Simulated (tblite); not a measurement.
**ZrI2F2 (SMILES [F][Zr]([F])([I])[I]): GFN1-xTB**

What is the energy change on altering one bond length of ZrI2F2 at GFN1-xTB? Input form: a Python script.

The results are computed with tblite 0.8.0.

7 further runs of the same task are left out: 7 set aside as unsound or not needed.

## 1. The system as given

ZrI2F2 has 5 atoms, charge 0, and is taken as a singlet. As SMILES, `[F][Zr]([F])([I])[I]`. Geometry: relaxed at PBE0-D4/def2-TZVP.

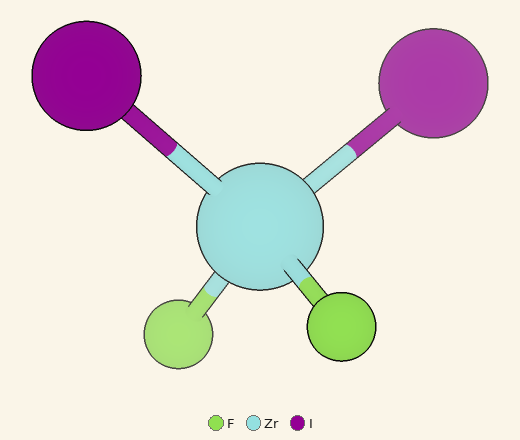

Viewed from a chosen angle; fluorine green, zirconium light teal, iodine purple.

## 2. Energy and gradient at GFN1-xTB

job.py

```python
import json
import numpy as np
from tblite.interface import Calculator

symbols = ["F", "Zr", "F", "I", "I"]
numbers = np.array([9, 40, 9, 53, 53])
positions = np.array([  # bohr
    [0.378701, -0.997964, 3.598416],
    [0.225255, -0.260593, 0.130769],
    [2.554154, -2.323229, -1.576787],
    [-4.475627, -1.196953, -1.605700],
    [1.411814, 4.639467, -0.625121],
])

tb = Calculator("GFN1-xTB", numbers, positions, charge=0, uhf=0)
tb.set("accuracy", 0.1)
tb.add("spin-polarization", 1.0)
wfn = tb.singlepoint()

print(f"Total energy: {wfn.get('energy') * 627.5095:.8f} kcal/mol")
eps = np.atleast_2d(wfn.get("orbital-energies")) * 27.211386
occ = np.atleast_2d(wfn.get("orbital-occupations"))
filled = occ.sum(axis=0) if eps.shape[0] == 1 else occ[0]
homo = np.nonzero(filled > 0.5)[0].max()
print(f"HOMO {eps[0, homo]:.4f} eV")
if homo + 1 < eps.shape[1]:
    print(f"LUMO {eps[0, homo + 1]:.4f} eV, gap {eps[0, homo + 1] - eps[0, homo]:.4f} eV")
mu = wfn.get("dipole") * 2.541746
print(f"Dipole moment: {np.linalg.norm(mu):.4f} D, components " + " ".join(f"{c:.4f}" for c in mu))
q = wfn.get("charges")
g = wfn.get("gradient")
print("atom     charge      dE/dx        dE/dy        dE/dz   (Eh/bohr)")
for i, s in enumerate(symbols):
    print(f"{s:<2}{i + 1:<3} {q[i]:9.4f} {g[i, 0]:12.7f} {g[i, 1]:12.7f} {g[i, 2]:12.7f}")
print(f"gradient norm {np.linalg.norm(g):.6f} Eh/bohr")
out = {k: np.asarray(wfn.get(k)).tolist() for k in ("energy", "gradient", "charges", "dipole", "orbital-energies", "orbital-occupations")}
out.update(symbols=symbols, positions=(positions * 0.529177210903).tolist())
json.dump(out, open("results.json", "w"))
```

On the command line:

```console
python job.py
```

Output:

```text
------------------------------------------------------------
  cycle        total energy    energy error   density error
------------------------------------------------------------
      1     -19.42975155798  -1.9492559E+01   6.0832896E-01
      2     -19.79792902795  -3.6817747E-01   2.8145780E-01
      3     -19.81763972136  -1.9710693E-02   1.2419217E-01
      4     -19.81812548359  -4.8576224E-04   4.6577461E-02
      5     -19.81413121228   3.9942713E-03   5.1245903E-02
      6     -19.82119850474  -7.0672925E-03   4.2714026E-03
      7     -19.82123992995  -4.1425202E-05   9.5983901E-04
      8     -19.82124131737  -1.3874256E-06   6.8584241E-04
      9     -19.82124252678  -1.2094079E-06   1.0355218E-04
     10     -19.82124254841  -2.1627681E-08   3.5269843E-05
     11     -19.82124255084  -2.4312143E-09   1.3852159E-05
     12     -19.82124255128  -4.3822368E-10   1.4297457E-06
------------------------------------------------------------

 total:                                   0.006 sec
Total energy: -12438.01800273 kcal/mol
HOMO -11.3633 eV
LUMO -8.9829 eV, gap 2.3805 eV
Dipole moment: 0.9386 D, components -0.5635 0.6359 -0.3988
atom     charge      dE/dx        dE/dy        dE/dz   (Eh/bohr)
F 1     -0.4694    0.0011609   -0.0044295    0.0193937
Zr2      1.2192   -0.0300095    0.0338575   -0.0212452
F 3     -0.4694    0.0132143   -0.0117807   -0.0092392
I 4     -0.1402    0.0243132    0.0075329    0.0082916
I 5     -0.1402   -0.0086788   -0.0251802    0.0027992
gradient norm 0.068760 Eh/bohr
```

Run time: 0.1 s. Hardware: 1 thread of Intel Xeon 6975P-C (Granite Rapids), shared host.

## 3. The distorted shape

script.py

```python
import json
import numpy as np
from tblite.interface import Calculator
from tblite.interface import symbols_to_numbers

geometry = """
F      0.241001    -0.723205     2.821723
Zr     0.119200    -0.137900     0.069200
F      1.351600    -1.229400    -0.834400
I     -2.368400    -0.633400    -0.849700
I      0.747100     2.455100    -0.330800
"""
lines = [l.split() for l in geometry.strip().splitlines()]
symbols = [l[0] for l in lines]
numbers = np.array(symbols_to_numbers(symbols))
positions = np.array([l[1:4] for l in lines], float) / 0.529177210903

tb = Calculator("GFN1-xTB", numbers, positions, charge=0, uhf=0)
tb.set("accuracy", 0.1)
tb.add("spin-polarization", 1.0)
sp = tb.singlepoint()

print(f"Energy: {sp.get('energy') * 27.211386:.8f} eV")
eps = np.atleast_2d(sp.get("orbital-energies")) * 27.211386
occ = np.atleast_2d(sp.get("orbital-occupations"))
filled = occ.sum(axis=0) if eps.shape[0] == 1 else occ[0]
homo = np.nonzero(filled > 0.5)[0].max()
print("  MO   occupation   energy/eV")
for i in range(max(0, homo - 4), min(eps.shape[1], homo + 5)):
    print(f"{i + 1:4d} {filled[i]:10.4f} {eps[0, i]:12.4f}")
mu = sp.get("dipole") * 2.541746
print(f"dipole: {np.linalg.norm(mu):.4f} D, components " + " ".join(f"{c:.4f}" for c in mu))
q = sp.get("charges")
g = sp.get("gradient")
print("atom     charge      dE/dx        dE/dy        dE/dz   (Eh/bohr)")
for i, s in enumerate(symbols):
    print(f"{s:<2}{i + 1:<3} {q[i]:9.4f} {g[i, 0]:12.7f} {g[i, 1]:12.7f} {g[i, 2]:12.7f}")
print(f"gradient norm {np.linalg.norm(g):.6f} Eh/bohr")
out = {k: np.asarray(sp.get(k)).tolist() for k in ("energy", "gradient", "charges", "dipole", "orbital-energies", "orbital-occupations")}
out.update(symbols=symbols, positions=(positions * 0.529177210903).tolist())
json.dump(out, open("results.json", "w"))
```

On the command line:

```console
python script.py
```

Output:

```text
------------------------------------------------------------
  cycle        total energy    energy error   density error
------------------------------------------------------------
      1     -19.31730693907  -1.9372213E+01   6.0836483E-01
      2     -19.68602190583  -3.6871497E-01   2.8750850E-01
      3     -19.71704755006  -3.1025644E-02   1.2626380E-01
      4     -19.72411712926  -7.0695792E-03   5.5413664E-02
      5     -19.72377296570   3.4416355E-04   2.6576484E-02
      6     -19.72486364316  -1.0906775E-03   1.6934094E-02
      7     -19.72562375985  -7.6011670E-04   9.0910554E-03
      8     -19.72581048795  -1.8672809E-04   3.5697128E-03
      9     -19.72584177096  -3.1283016E-05   1.0109471E-03
     10     -19.72584540028  -3.6293145E-06   2.0004061E-04
     11     -19.72584545592  -5.5638800E-08   1.4079778E-04
     12     -19.72584550679  -5.0874991E-08   5.5789054E-06
     13     -19.72584550683  -4.2547299E-11   3.7646427E-06
     14     -19.72584550685  -1.7994495E-11   2.6481671E-06
     15     -19.72584550687  -1.7479351E-11   2.5426186E-07
------------------------------------------------------------

 total:                                   0.007 sec
Energy: -536.76759626 eV
  MO   occupation   energy/eV
  12     1.0000     -12.0345
  13     1.0000     -11.9882
  14     1.0000     -11.2648
  15     1.0000     -11.0158
  16     1.0000     -11.0141
  17     0.0000      -9.8849
  18     0.0000      -9.8800
  19     0.0000      -9.8062
  20     0.0000      -9.3971
dipole: 4.4889 D, components -0.8743 1.5733 -4.1123
atom     charge      dE/dx        dE/dy        dE/dz   (Eh/bohr)
F 1     -0.5677    0.0029751   -0.0124101    0.0560033
Zr2      1.2509   -0.0320190    0.0409213   -0.0512237
F 3     -0.4572    0.0155319   -0.0136489   -0.0120364
I 4     -0.1131    0.0216405    0.0073279    0.0061062
I 5     -0.1131   -0.0081285   -0.0221902    0.0011506
gradient norm 0.101560 Eh/bohr
```

It took 0.1 s on 1 thread of Intel Xeon 6975P-C (Granite Rapids), shared host.

## 4. Outcome

Level: GFN1-xTB.

| quantity | value |
| --- | --- |
| first shape: total energy | -19.82124 Eh |
| first shape: dipole moment | 0.94 D |
| first shape: HOMO energy | -11.36 eV |
| first shape: LUMO energy | -8.98 eV |
| first shape: HOMO–LUMO gap | 2.38 eV |
| first shape: largest force on an atom | 2.570 eV/Å |
| distorted shape: total energy | -19.72585 Eh |
| distorted shape: dipole moment | 4.49 D |
| distorted shape: HOMO energy | -11.01 eV |
| distorted shape: LUMO energy | -9.88 eV |
| distorted shape: HOMO–LUMO gap | 1.13 eV |
| distorted shape: largest force on an atom | 3.752 eV/Å |
| energy change with the F1–Zr2 bond stretched from 1.878 to 2.817 Å | 2.596 eV |

With the F1–Zr2 bond stretched from 1.878 to 2.817 Å the energy rises by 2.60 eV (250 kJ/mol). The first shape isn't relaxed at this level, so the change isn't measured from a minimum. The largest force (first shape) is 2.57 eV/Å: the shape isn't a stationary point for this species at this level. Mulliken charges (first shape) run from -0.47 on F3 to +1.22 on Zr2.
